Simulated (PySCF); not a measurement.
## Electronic structure of C7H13FOSi in real space

```xyz
23

C     2.3578   -0.7221   -1.0537
C     1.6420    0.4779   -0.4856
C     1.7887    0.8580    0.9510
C     0.4598    0.3495    0.4528
C     0.0037   -1.0266    0.9101
O    -0.9910   -1.5933    0.0815
C    -2.2627   -1.0136    0.2059
C    -2.3442    0.3673   -0.4513
F    -3.6113    0.8899   -0.2206
Si   -0.9973    1.5323    0.2650
H     3.2756   -0.4040   -1.5455
H     1.7320   -1.2279   -1.7868
H     2.6224   -1.4350   -0.2776
H     1.5825    1.2988   -1.1923
H     2.3642    0.2024    1.5889
H     1.8753    1.9017    1.2143
H     0.8232   -1.7473    0.8928
H    -0.3743   -0.9576    1.9436
H    -2.9562   -1.7087   -0.2769
H    -2.5464   -0.9202    1.2657
H    -2.2662    0.2553   -1.5383
H    -0.7180    2.6315   -0.6589
H    -1.4644    2.0184    1.5675
```

Geometry: GFN2-xTB.

Theory: PBE0/pcSseg-1, SCF density, gas phase, non-relativistic (PySCF 2.14.0).

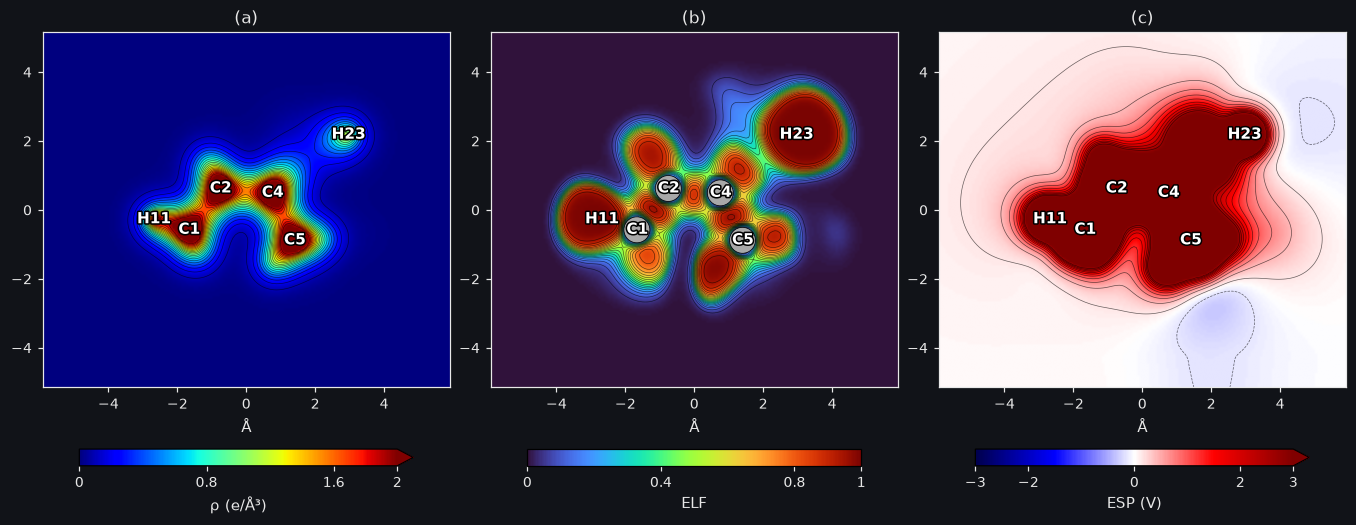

Figure 1. (a) total electron density; (b) electron localisation function; (c) electrostatic potential on the plane of atoms C2, C4 and C5. Grey discs cover the atomic cores in the ELF map.

Question: What do the fields say about this system?

Answer: Atoms in the plane: C and H. C–C (1.51 Å): the density is about 1.7 e/Å³ at the midpoint; the ELF peaks at about 0.95 between the atoms; a shared electron pair. C–H (1.09 Å): ρ at the midpoint is about 2 e/Å³; the ELF climbs to about 1 towards the hydrogen, as it does in any bond to H: a covalent bond by its length. In this plane, outside the dense part of the molecule, the potential is most negative (−0.3 V) near C5.

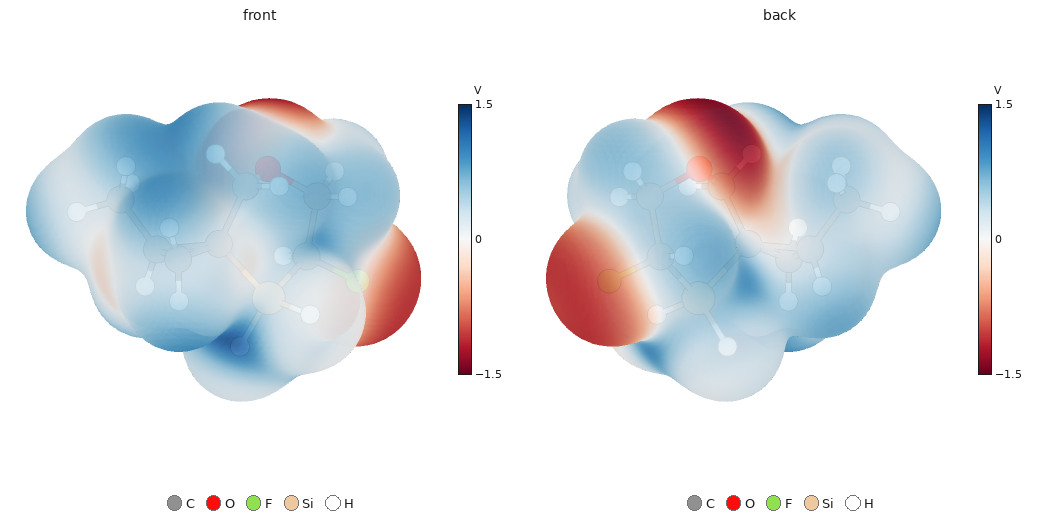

Figure 2. The electrostatic potential painted on the density surface at 0.002 e/bohr³, seen from the front and from behind; red is negative and blue positive.

Question: Describe the electrostatic potential map.

Answer: The most negative region (about −1.4 V) lies over O6, the most positive (about +1.2 V) over Si10. O6 is a likely acceptor of a hydrogen bond.

Question: How polar is the molecule by this calculation?

Answer: Its dipole moment is 2.18 D.

Cost: the PBE0/pcSseg-1 NMR shielding run behind this (23 atoms in its input) took 2.2 min (wall time) on one thread of Arm Neoverse N1, with a peak memory of 1.1 GiB. The host was shared with other jobs, which can slow a run.
